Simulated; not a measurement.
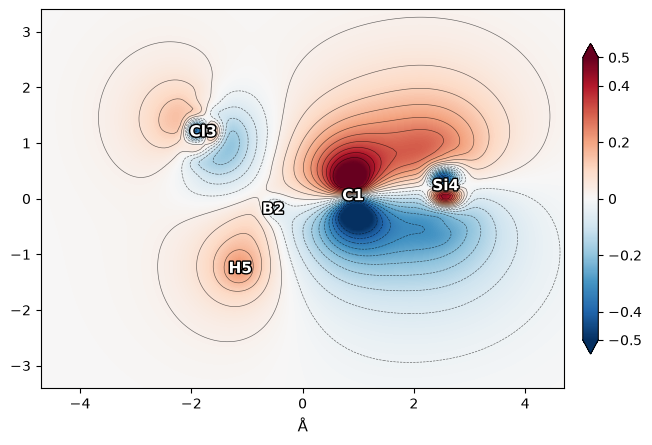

*CHBClSi (charge −1). The HOMO on the molecular plane (values in Å⁻³ᐟ²; the overall sign is arbitrary).*

Geometry: r2SCAN-D4/def2-SVPD.

Level of theory: isolated molecule in a Gaussian basis; Kohn-Sham density functional theory, functional PBE0.

| atom | x (Å) | y (Å) | z (Å) |
| --- | --- | --- | --- |
| C | -1.2259 | -0.1346 | -0.2142 |
| B | -0.4927 | -1.3439 | -0.5835 |
| Cl | 0.2990 | -2.4705 | 0.6843 |
| Si | -2.0823 | 1.2662 | 0.1117 |
| H | -0.2891 | -1.7882 | -1.6953 |

### What is the character of this orbital?

By Hirshfeld shares it lies mainly on Si4 (about 45 %), C1 (about 40 %) and B2 (about 5 %); it is symmetric in the molecular plane (an in-plane orbital: σ, lone-pair or in-plane π type). Its energy is −1.22 eV.

Run time: the run behind this (5 atoms in its input) took 14 s (wall time) on one thread of Intel Xeon at 2.5 GHz (Skylake/Cascade Lake). The host was shared with other jobs. The program was a development build.
